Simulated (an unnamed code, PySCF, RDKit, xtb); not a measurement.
# Which structure has the formula C2H5ClGe?, part 2 of 2

Task: start from the formula C2H5ClGe, draw up candidate structures, narrow them down in stages, and characterise the one that lies lowest at 298.15 K.

xtb, the unnamed code and PySCF; isolated molecules.

## (10) c323a at MP2/def2-TZVPP

File input.yaml:

```yaml
crystal:
  periodic: [false, false, false]
  atoms:
    - symbol: C
      position_ang: [-0.226125, 1.165734, -0.174181]
    - symbol: C
      position_ang: [1.088831, 1.730453, 0.332381]
    - symbol: Cl
      position_ang: [1.603241, 1.659616, -2.827958]
    - symbol: Ge
      position_ang: [2.570689, 2.199208, -0.918773]
    - symbol: H
      position_ang: [-0.717143, 1.857996, -0.874276]
    - symbol: H
      position_ang: [-0.928402, 0.965640, 0.651262]
    - symbol: H
      position_ang: [-0.073939, 0.224231, -0.722770]
    - symbol: H
      position_ang: [1.574642, 1.048651, 1.060184]
    - symbol: H
      position_ang: [0.937786, 2.665977, 0.909318]
basis:
  gaussian:
    orbitals: def2-TZVPP
correlation:
  method: mp2
  frozen_orbitals: {H: 0, Cl: 5, C: 1, Ge: 9}
```

Started as:

```bash
$ dft run input.yaml --threads 2 --pin off --max-ram 4350MiB --events-out events.jsonl --progress --plain --runs-dir runs
```

The log of the run:

```text
Warning: RAYON_NUM_THREADS=2 ignored (pool sized by the plan → 2); use --threads N
Functional definition: HF
  name "HF"
  exchange = exact_x
  correlation = 0
1327 factors; integrals over basis functions are off by at most 9.1e-4 eV
mean field evaluation 1: about -71115.7809 eV, gradient 3.4e1 eV
mean field evaluation 2: about -71115.9270 eV, gradient 3.4e1 eV
mean field evaluation 4: about -71119.1501 eV, gradient 3.6e0 eV
mean field evaluation 8: about -71119.2127 eV, gradient 3.3e-1 eV
mean field -71119.21356119 eV, -2613.5828920395 hartree, gradient 6.6e-6 eV, S^2 0.000000; 0 other end points of the search recorded, 0 dependent functions left out; unrestricted orbitals would lower it
mean field evaluation 16: about -71119.1584 eV, gradient 1.2e0 eV
16 core orbitals not correlated: weight in the atoms' cores, before any rotation towards them, 1.000 or more for the frozen orbitals, at most 0.000 for the correlated occupied ones
reference -71119.21356119 eV, -2613.5828920395 hartree; 17, 17 occupied and 189, 189 virtual orbitals, 1327 factors
second order -21.02066627 eV of doubles, -0.00000000 eV of singles
Total energy: -71140.23422746 eV, -2614.3553872766 hartree
```

Run time: 9.6 s. Hardware: 2 threads of Arm Neoverse N1, shared host.

## (11) c323b at CCSD(T)/def2-SVP

File input.yaml:

```yaml
crystal:
  periodic: [false, false, false]
  atoms:
    - {symbol: C, position_ang: [-1.270232, 1.677870, 0.083735]}
    - {symbol: C, position_ang: [-0.940040, 0.300870, 0.642981]}
    - {symbol: Cl, position_ang: [-1.189459, -2.766060, 1.175339]}
    - {symbol: Ge, position_ang: [-2.189995, -1.143042, 0.064538]}
    - {symbol: H, position_ang: [-1.250405, 1.689167, -1.018331]}
    - {symbol: H, position_ang: [-2.273860, 2.015611, 0.389827]}
    - {symbol: H, position_ang: [-0.555827, 2.443829, 0.425393]}
    - {symbol: H, position_ang: [-0.939194, 0.289617, 1.748699]}
    - {symbol: H, position_ang: [0.074759, -0.032272, 0.356446]}
basis:
  gaussian:
    orbitals: def2-SVP
correlation:
  method: ccsd_t
  frozen_orbitals: {H: 0, Cl: 5, C: 1, Ge: 9}
```

Started as:

```bash
$ dft run input.yaml --threads 2 --pin off --max-ram 4350MiB --events-out events.jsonl --progress --plain --runs-dir runs
```

The log of the run, cut to the lines that bear on the results:

```text
Warning: RAYON_NUM_THREADS=2 ignored (pool sized by the plan → 2); use --threads N
[... 2 set-up lines as earlier in the session ...]
[...]
1029 factors; integrals over basis functions are off by at most 1.2e-3 eV
[...]
mean field -71105.39919967 eV, -2613.0752236173 hartree, gradient 3.0e-6 eV, S^2 0.000000; 0 other end points of the search recorded, 0 dependent functions left out; unrestricted orbitals would lower it
16 core orbitals not correlated: weight in the atoms' cores, before any rotation towards them, 1.000 or more for the frozen orbitals, at most 0.000 for the correlated occupied ones
reference -71105.39919967 eV, -2613.0752236173 hartree; 17, 17 occupied and 70, 70 virtual orbitals, 1029 factors
second order -17.09897364 eV of doubles, -0.00000000 eV of singles
cycle   1  -17.65092762 eV  change   -5.5e-1 eV  update   9.7e-2
[...]
cycle   9  -18.23100534 eV  change    5.7e-6 eV  update   2.7e-5
perturbative correction -0.53587144 eV, -0.0196929124 hartree
Total energy: -71124.16607646 eV, -2613.7648936186 hartree
```

Run time: 14 s. Hardware: 2 threads of Arm Neoverse N1, shared host.

For c323a, c323b the log finds that unrestricted Hartree-Fock orbitals lie lower, a sign to watch the closed-shell reference there.

## (12) Putting it together

Energies in kcal/mol from c323b; G adds the thermal terms to the CCSD(T)/def2-SVP + MP2/def2-TZVPP - MP2/def2-SVP energy. The columns left of the relaxed level are at the tight-binding geometries.

```tsv
label	SMILES	spin	GFN2-xTB	HF/STO-3G	r2SCAN-D4/def2-SVP	PBE0-D3(BJ)/def2-SVP	HF/def2-SVP	MP2/def2-SVP	CCSD(T)/def2-SVP + MP2/def2-TZVPP - MP2/def2-SVP	G	share at equilibrium	T1
c323b	C[CH2][Ge][Cl]	singlet	0.0	0.0	0.0	0.0	0.0	0.0	0.0	0.0	55.8 %	0.011
c323a	C[CH2][Ge][Cl]	singlet	0.1	0.4	-0.1	-0.5	0.4	-0.3	0.3	0.1	44.1 %	0.011
c734a	C=[CH][GeH2][Cl]	singlet	37.6	4.4	10.0	11.4	5.7	5.8	6.4	3.8	0.1 %	0.010
```

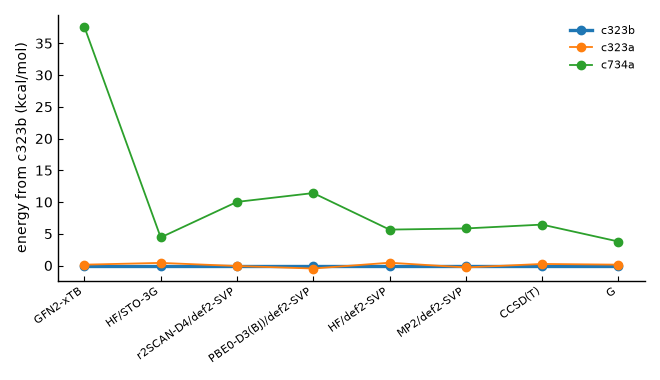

The finalists at each level, measured from c323b.

Lowest found: c323b, `C[CH2][Ge][Cl]`, a singlet of point group Cs. Bond lengths: C1–C2 1.522 Å, C2–Ge4 1.995 Å, Cl3–Ge4 2.207 Å, C1–H5 1.102 Å, C1–H6 1.102 Å, C1–H7 1.102 Å, C2–H8 1.106 Å, C2–H9 1.106 Å. Some angles: C1–C2–Ge4 114.3°, C2–Ge4–Cl3 95.9°, C1–C2–H8 112.1°, C1–C2–H9 112.1°, Ge4–C2–H8 106.4°, Ge4–C2–H9 106.4°, C2–C1–H5 111.9°, C2–C1–H6 111.9°, C2–C1–H7 112.0°, H8–C2–H9 104.8°.

```xyz
9

C    -1.2702    1.6779    0.0837
C    -0.9400    0.3009    0.6430
Cl   -1.1895   -2.7661    1.1753
Ge   -2.1900   -1.1430    0.0645
H    -1.2504    1.6892   -1.0183
H    -2.2739    2.0156    0.3898
H    -0.5558    2.4438    0.4254
H    -0.9392    0.2896    1.7487
H     0.0748   -0.0323    0.3564
```

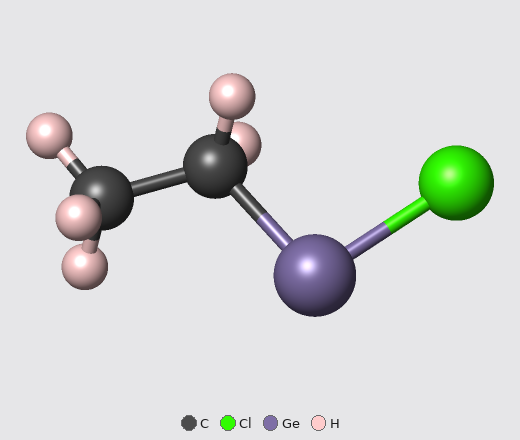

The lowest structure found, seen from a chosen angle (carbon dark grey, chlorine green, germanium purple, hydrogen pink).

## (13) Density, orbitals and dipole (PBE0/def2-TZVPD)

Edit input.yaml of step 11 so:

```diff
@@ -13,6 +13,4 @@
 basis:
-  gaussian:
-    orbitals: def2-SVP
-correlation:
-  method: ccsd_t
-  frozen_orbitals: {H: 0, Cl: 5, C: 1, Ge: 9}
+  gaussian: {orbitals: def2-TZVPD}
+hamiltonian: {xc: {name: PBE0}}
+output: {forces: true, orbitals: {seedname: orbitals}}
```

Started as:

```bash
$ dft run input.yaml --threads 2 --pin off --max-ram 4350MiB --events-out events.jsonl --progress --plain --runs-dir runs
```

The log of the run, cut to the lines that bear on the results:

```text
Warning: RAYON_NUM_THREADS=2 ignored (pool sized by the plan → 2); use --threads N
[... 2 set-up lines as earlier in the session ...]
[...]
1337 factors; their error is unknown
[...]
mean field -71184.56501605 eV, -2615.9845137088 hartree, gradient 1.4e-5 eV, S^2 0.000000; 0 other end points of the search recorded, 0 dependent functions left out
[...]
reference -71184.56506117 eV, -2615.9845153670 hartree; 33, 33 occupied and 186, 186 virtual orbitals, 1337 factors
Total energy: -71184.56506117 eV, -2615.9845153670 hartree
Atom 0 at    -1.270232     1.677870     0.083735 Å, force    -0.063481     0.234594    -0.100446 eV/Å
Atom 1 at    -0.940040     0.300870     0.642981 Å, force     0.221632    -0.090353     0.181401 eV/Å
Atom 2 at    -1.189459    -2.766060     1.175339 Å, force    -0.050527     0.049442    -0.048609 eV/Å
Atom 3 at    -2.189995    -1.143042     0.064538 Å, force     0.093526    -0.014436     0.072373 eV/Å
Atom 4 at    -1.250405     1.689167    -1.018331 Å, force    -0.002375    -0.010133     0.272259 eV/Å
Atom 5 at    -2.273860     2.015611     0.389827 Å, force     0.247053    -0.089925    -0.071206 eV/Å
Atom 6 at    -0.555827     2.443829     0.425393 Å, force    -0.170303    -0.195768    -0.078292 eV/Å
Atom 7 at    -0.939194     0.289617     1.748699 Å, force    -0.020588     0.021083    -0.275032 eV/Å
Atom 8 at     0.074759    -0.032272     0.356446 Å, force    -0.254937     0.095495     0.047552 eV/Å
Dipole moment:    -0.044602     0.476132    -0.143592 e Å
```

Run time: 14 s. Hardware: 2 threads of Arm Neoverse N1, shared host; peak memory 0.63 GiB.

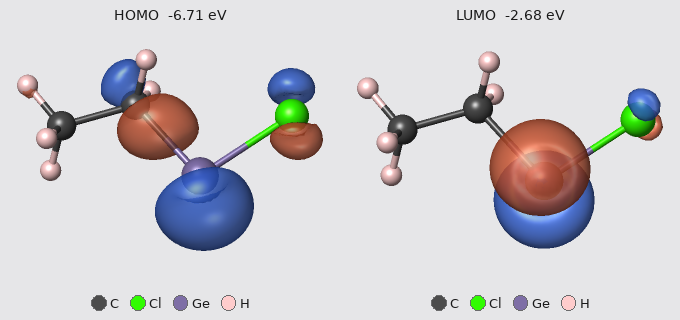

Frontier orbitals of this run, surfaces at ±0.2 Å^-3/2.

## (14) Frequencies after a tight-binding relaxation (GFN2-xTB)

File start.xyz:

```xyz
9
c323b
C     -1.270232     1.677870     0.083735
C     -0.940040     0.300870     0.642981
Cl    -1.189459    -2.766060     1.175339
Ge    -2.189995    -1.143042     0.064538
H     -1.250405     1.689167    -1.018331
H     -2.273860     2.015611     0.389827
H     -0.555827     2.443829     0.425393
H     -0.939194     0.289617     1.748699
H      0.074759    -0.032272     0.356446
```

Started as:

```bash
$ xtb start.xyz --gfn 2 --ohess tight
```

The log of the run, cut to the lines that bear on the results:

```text
* xtb version 6.7.1
[...]
          :  # basis functions                  33          :
[...]
          :  # electrons                        24          :
[...]
          :  Hamiltonian                  GFN2-xTB          :
[...]
          :  net charge                          0          :
          :  unpaired electrons                  0          :
[...]
   *** convergence criteria satisfied after 13 iterations ***
[...]
   *** GEOMETRY OPTIMIZATION CONVERGED AFTER 7 ITERATIONS ***
[...]
   *** convergence criteria satisfied after 3 iterations ***
[...]
         ::                     SUMMARY                     ::
         :::::::::::::::::::::::::::::::::::::::::::::::::::::
         :: total energy             -13.365385870519 Eh    ::
         :: gradient norm              0.000133717392 Eh/a0 ::
         :: HOMO-LUMO gap              2.722693000828 eV    ::
         ::.................................................::
         :: SCC energy               -13.467466710649 Eh    ::
         :: -> isotropic ES           -0.007086544893 Eh    ::
         :: -> anisotropic ES          0.002934237927 Eh    ::
         :: -> anisotropic XC          0.003860630318 Eh    ::
         :: -> dispersion             -0.005289047806 Eh    ::
         :: repulsion energy           0.102080840130 Eh    ::
         :: add. restraining           0.000000000000 Eh    ::
         :: total charge               0.000000000000 e     ::
         :::::::::::::::::::::::::::::::::::::::::::::::::::::
[...]
        12        2.0000           -0.3680487             -10.0151 (HOMO)
        13                         -0.2679912              -7.2924 (LUMO)
[...]
molecular dipole:
                 x           y           z       tot (Debye)
 q only:       -0.542       0.455      -0.501
   full:       -0.394       0.745      -0.461       2.441
molecular quadrupole (traceless):
[...]
          | TOTAL ENERGY              -13.365385870564 Eh   |
          | TOTAL ENTHALPY            -13.294024954574 Eh   |
          | TOTAL FREE ENERGY         -13.332969535830 Eh   |
          | GRADIENT NORM               0.000132755698 Eh/α |
[...]
```

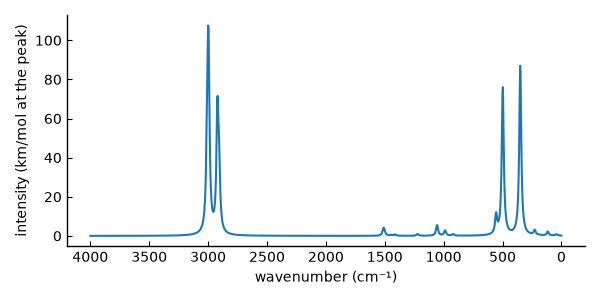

Harmonic infrared spectrum, unscaled, lines broadened by 10 cm⁻¹.

## (15) Electronic excitations (TD-PBE0/def2-SVPD)

An in-house driver calls PySCF's response routines at TD-PBE0/def2-SVPD; it has no typed input.

The log of the run:

```text
coarse grid: 36456 points
cycle   1  E = -2615.4278723834  dE = -5.620e-01  |g| = 5.175e-01  |ddm| = 3.338e+00
cycle   2  E = -2615.3700999795  dE =  5.777e-02  |g| = 7.136e-01  |ddm| = 1.559e+00
cycle   3  E = -2615.4905157429  dE = -1.204e-01  |g| = 4.015e-02  |ddm| = 8.774e-01
cycle   4  E = -2615.4908782375  dE = -3.625e-04  |g| = 2.327e-02  |ddm| = 8.642e-02
cycle   5  E = -2615.4910384325  dE = -1.602e-04  |g| = 5.486e-03  |ddm| = 3.466e-02
cycle   6  E = -2615.4910467102  dE = -8.278e-06  |g| = 1.314e-03  |ddm| = 7.992e-03
final grid: 74064 points
cycle   7  E = -2615.4910484277  dE =  2.139e-07  |g| = 1.623e-03  |ddm| = 5.057e-03
cycle   8  E = -2615.4910478202  dE =  6.075e-07  |g| = 2.186e-03  |ddm| = 4.079e-03
cycle   9  E = -2615.4910491136  dE = -1.293e-06  |g| = 1.460e-04  |ddm| = 2.423e-03
cycle  10  E = -2615.4910491180  dE = -4.427e-09  |g| = 1.493e-05  |ddm| = 1.643e-04
cycle  11  E = -2615.4910491181  dE = -5.457e-11  |g| = 5.347e-06  |ddm| = 2.631e-05
converged SCF energy = -2615.4910491181

Static polarisability (au): isotropic 74.013, principal 57.664 71.787 92.588

Singlet excitations
state   eV       nm        f      main configurations
  1   2.7149    456.7   0.01310   H->L 0.99
  2   4.9261    251.7   0.00514   H-1->L 0.98
  3   5.2578    235.8   0.01290   H->L+1 0.65, H-2->L 0.34
  4   5.3820    230.4   0.00511   H-3->L 0.96
  5   5.5313    224.2   0.11208   H-2->L 0.62, H->L+1 0.32
  6   6.2828    197.3   0.00005   H-4->L 0.88, H->L+2 0.10
  7   6.3656    194.8   0.01346   H->L+2 0.86, H-4->L 0.09
  8   6.8972    179.8   0.30884   H->L+3 0.95

Triplet excitations (Tamm-Dancoff, eV): 1.7628 4.4669 4.5438
```

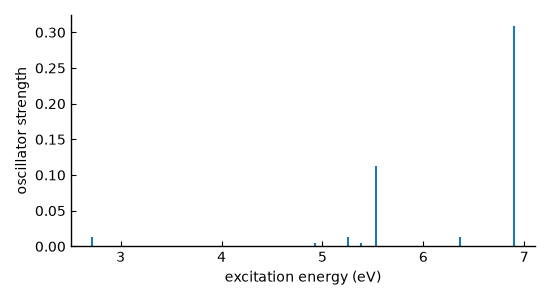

Vertical excitations as sticks.

The roots found:

```tsv
excited state	energy (eV)	strength
1	2.715	0.0131
2	4.926	0.0051
3	5.258	0.0129
4	5.382	0.0051
5	5.531	0.1121
6	6.283	0.0001
7	6.366	0.0135
8	6.897	0.3088
```

## (16) NMR shieldings (GIAO PBE0/pcSseg-1)

An in-house driver calls PySCF's response routines at GIAO PBE0/pcSseg-1; it has no typed input.

The log of the run:

```text
coarse grid: 36456 points
cycle   1  E = -2615.5961494571  dE = -5.935e-01  |g| = 9.160e-01  |ddm| = 2.705e+00
cycle   2  E = -2615.5041701490  dE =  9.198e-02  |g| = 1.076e+00  |ddm| = 1.481e+00
cycle   3  E = -2615.6858819386  dE = -1.817e-01  |g| = 1.191e-01  |ddm| = 9.885e-01
cycle   4  E = -2615.6893777708  dE = -3.496e-03  |g| = 4.032e-02  |ddm| = 1.876e-01
cycle   5  E = -2615.6897737651  dE = -3.960e-04  |g| = 8.320e-03  |ddm| = 4.721e-02
cycle   6  E = -2615.6897914288  dE = -1.766e-05  |g| = 3.041e-03  |ddm| = 1.105e-02
cycle   7  E = -2615.6897935043  dE = -2.075e-06  |g| = 5.039e-04  |ddm| = 2.925e-03
final grid: 74064 points
cycle   8  E = -2615.6898013216  dE = -1.976e-08  |g| = 5.231e-04  |ddm| = 1.151e-03
cycle   9  E = -2615.6898012966  dE =  2.507e-08  |g| = 6.210e-04  |ddm| = 9.097e-04
cycle  10  E = -2615.6898013865  dE = -8.997e-08  |g| = 5.229e-05  |ddm| = 5.039e-04
cycle  11  E = -2615.6898013872  dE = -7.244e-10  |g| = 9.351e-06  |ddm| = 6.307e-05
converged SCF energy = -2615.6898013872

GIAO shielding tensors (ppm)
atom      isotropic    diamagn.    paramagn.     s11        s22        s33       span
  0 C      176.056     244.493     -68.437    169.410    171.952    186.806     17.396
  1 C      122.888     250.273    -127.386     58.271    142.063    168.328    110.057
  2 Cl     426.164    1148.393    -722.228   -236.490    506.776   1008.206   1244.696
  3 Ge     -48.534    2752.042   -2800.577  -2199.712    985.646   1068.463   3268.175
  4 H       29.553      28.875       0.678     26.078     27.318     35.264      9.186
  5 H       29.559      27.761       1.798     26.082     27.320     35.276      9.194
  6 H       29.546      28.245       1.301     24.713     27.696     36.228     11.516
  7 H       29.924      30.120      -0.196     24.885     32.226     32.661      7.776
  8 H       29.943      31.355      -1.413     24.895     32.260     32.673      7.777
```

Isotropic shieldings, averaged over atoms that the bond graph makes equivalent (absolute, not shifts):

```tsv
atoms	shielding (ppm)
C1	176.1
C2	122.9
Cl3	426.2
Ge4	-48.5
H5, H6, H7	29.55
H8, H9	29.93
```

## (17) The cation at the same geometry (PBE0/def2-TZVPD)

Edit input.yaml of step 13 so:

```diff
@@ -1 +1,3 @@
+basis:
+  gaussian: {orbitals: def2-TZVPD}
 crystal:
@@ -12,5 +14,4 @@
     - {symbol: H, position_ang: [0.074759, -0.032272, 0.356446]}
-basis:
-  gaussian: {orbitals: def2-TZVPD}
-hamiltonian: {xc: {name: PBE0}}
-output: {forces: true, orbitals: {seedname: orbitals}}
+total_charge: 1
+magnetization: {spin_polarized: true, initial_magnetization: 1}
+hamiltonian: {xc: pbe0}
```

Started as:

```bash
$ dft run input.yaml --threads 2 --pin off --max-ram 4350MiB --events-out events.jsonl --progress --plain --runs-dir runs
```

The log of the run:

```text
Warning: RAYON_NUM_THREADS=2 ignored (pool sized by the plan → 2); use --threads N
[... 2 set-up lines as earlier in the session ...]
  parameter a = 0.25
  parameter kappa = 0.804
  parameter beta = 0.06672455060314922
  exchange = (1 - a)*pbe_x(kappa = kappa, mu = beta*pi^2/3) + a*exact_x
  correlation = pbe_c(beta = beta)
1337 factors; their error is unknown
mean field evaluation 1: about -71158.9671 eV, gradient 5.8e1 eV
mean field evaluation 2: about -71076.4483 eV, gradient 1.1e2 eV
mean field evaluation 4: about -71175.2638 eV, gradient 9.0e0 eV
mean field evaluation 8: about -71175.6364 eV, gradient 2.8e-1 eV
mean field evaluation 16: about -71175.8804 eV, gradient 4.2e-3 eV
mean field -71175.88043508 eV, -2615.6653612447 hartree, gradient 3.2e-5 eV, S^2 0.757669; 0 other end points of the search recorded, 0 dependent functions left out
reference -71175.88047474 eV, -2615.6653627022 hartree; 33, 32 occupied and 186, 187 virtual orbitals, 1337 factors
Total energy: -71175.88047474 eV, -2615.6653627022 hartree
```

Wall time 20 s (2 threads of Arm Neoverse N1, shared host); peak memory 0.79 GiB.

Difference from the parent: 8.68 eV.

## (18) The anion at the same geometry (PBE0/def2-TZVPD)

Edit input.yaml of step 17 so:

```diff
@@ -1,3 +1,4 @@
 basis:
-  gaussian: {orbitals: def2-TZVPD}
+  gaussian:
+    orbitals: def2-TZVPD
 crystal:
@@ -14,4 +15,9 @@
     - {symbol: H, position_ang: [0.074759, -0.032272, 0.356446]}
-total_charge: 1
-magnetization: {spin_polarized: true, initial_magnetization: 1}
-hamiltonian: {xc: pbe0}
+total_charge: -1
+magnetization:
+  spin_polarized: true
+  initial_magnetization: 1
+hamiltonian:
+  xc: pbe0
+scf:
+  lower_state_search: "off"
```

Started as:

```bash
$ dft run input.yaml --threads 2 --pin off --max-ram 4350MiB --events-out events.jsonl --progress --plain --runs-dir runs
```

The log of the run, cut to the lines that bear on the results:

```text
Warning: RAYON_NUM_THREADS=2 ignored (pool sized by the plan → 2); use --threads N
[... 2 set-up lines as earlier in the session ...]
[...]
1337 factors; their error is unknown
[...]
mean field -71185.46279694 eV, -2616.0175065480 hartree, gradient 9.5e-6 eV, S^2 0.756028; 0 other end points of the search recorded, 0 dependent functions left out
reference -71185.46283677 eV, -2616.0175080117 hartree; 34, 33 occupied and 185, 186 virtual orbitals, 1337 factors
Total energy: -71185.46283677 eV, -2616.0175080117 hartree
Checks for a lower state left out: stability, starts, cluster_reference, orbital_swaps, neighbouring_geometries, increment
```

It took 12 s on 2 threads of Arm Neoverse N1, shared host; peak memory 0.71 GiB.

Parent less the species with the added electron: 0.90 eV.

## (19) The triplet at the same geometry (PBE0/def2-TZVPD)

File input.yaml:

```yaml
crystal:
  periodic: [false, false, false]
  atoms:
    - symbol: C
      position_ang: [-1.270232, 1.677870, 0.083735]
    - symbol: C
      position_ang: [-0.940040, 0.300870, 0.642981]
    - symbol: Cl
      position_ang: [-1.189459, -2.766060, 1.175339]
    - symbol: Ge
      position_ang: [-2.189995, -1.143042, 0.064538]
    - symbol: H
      position_ang: [-1.250405, 1.689167, -1.018331]
    - symbol: H
      position_ang: [-2.273860, 2.015611, 0.389827]
    - symbol: H
      position_ang: [-0.555827, 2.443829, 0.425393]
    - symbol: H
      position_ang: [-0.939194, 0.289617, 1.748699]
    - symbol: H
      position_ang: [0.074759, -0.032272, 0.356446]
basis:
  gaussian:
    orbitals: def2-TZVPD
magnetization:
  spin_polarized: true
  initial_magnetization: 2
hamiltonian:
  xc: pbe0
```

Started as:

```bash
$ dft run input.yaml --threads 2 --pin off --max-ram 4350MiB --events-out events.jsonl --progress --plain --runs-dir runs
```

The log of the run, cut to the lines that bear on the results:

```text
Warning: RAYON_NUM_THREADS=2 ignored (pool sized by the plan → 2); use --threads N
[... 7 set-up lines as earlier in the session ...]
1337 factors; their error is unknown
mean field evaluation 1: about -71174.1897 eV, gradient 4.2e1 eV
mean field evaluation 2: about -71161.4792 eV, gradient 6.1e1 eV
mean field evaluation 4: about -71182.4523 eV, gradient 4.1e0 eV
mean field evaluation 8: about -71182.5331 eV, gradient 1.6e-1 eV
mean field evaluation 16: about -71182.7759 eV, gradient 3.5e-3 eV
mean field -71182.77591262 eV, -2615.9187653703 hartree, gradient 4.2e-5 eV, S^2 2.004923; 0 other end points of the search recorded, 0 dependent functions left out
reference -71182.77595811 eV, -2615.9187670419 hartree; 34, 32 occupied and 185, 187 virtual orbitals, 1337 factors
Total energy: -71182.77595811 eV, -2615.9187670419 hartree
```

Run time: 20 s. Hardware: 2 threads of Arm Neoverse N1, shared host; peak memory 0.8 GiB.

It lies 1.79 eV above the singlet.

## (20) Summary of results

The summary covers parts 1 to 2.

| quantity | value |
| --- | --- |
| lowest structure found | C[CH2][Ge][Cl], singlet, Cs |
| next finalist | C[CH2][Ge][Cl], singlet, 0.1 kcal/mol higher in G |
| share at equilibrium, among the finalists | 55.8 % |
| funnel | 76 starts, 61 minima at GFN2-xTB, 9 screening runs, 4 relaxed, 3 ranked |
| harmonic wavenumbers, lowest and highest (PBE0-D3(BJ)/def2-SVP) | 46 and 3134 cm⁻¹ |
| rotational constants, same geometry | 0.2631, 0.06388, 0.0524 cm⁻¹ |
| dipole moment (PBE0/def2-TZVPD) | 2.40 D |
| HOMO energy (PBE0/def2-TZVPD) | -6.71 eV |
| LUMO energy (PBE0/def2-TZVPD) | -2.68 eV |
| HOMO–LUMO gap (PBE0/def2-TZVPD) | 4.04 eV |
| lowest excitation (TD-PBE0/def2-SVPD) | 2.71 eV (f = 0.013) |
| strongest of the states computed, same level | 6.90 eV (f = 0.309) |
| lowest triplet excitation, same level, Tamm-Dancoff | 1.76 eV |
| vertical ionisation energy | 8.68 eV |
| vertical electron affinity | 0.90 eV |
| vertical triplet less singlet | +1.79 eV |

What this shows: `C[CH2][Ge][Cl]` comes out lowest. The next finalist is drawn with the same bonds. At 0.1 kcal/mol the two aren't resolved. GFN2-xTB, HF/STO-3G, r2SCAN-D4/def2-SVP, PBE0-D3(BJ)/def2-SVP, HF/def2-SVP and MP2/def2-SVP already put its bonding pattern lowest among the structures in one piece. 2 minima inside the window were never screened. The search is not exhaustive (a finite list of starts, one conformer a finalist), so a lower isomer can't be ruled out. Patterns outside the rules of the enumeration were met only by chance. The lowest isomer need not be the one that is made and kept in a bottle, which depends on barriers.
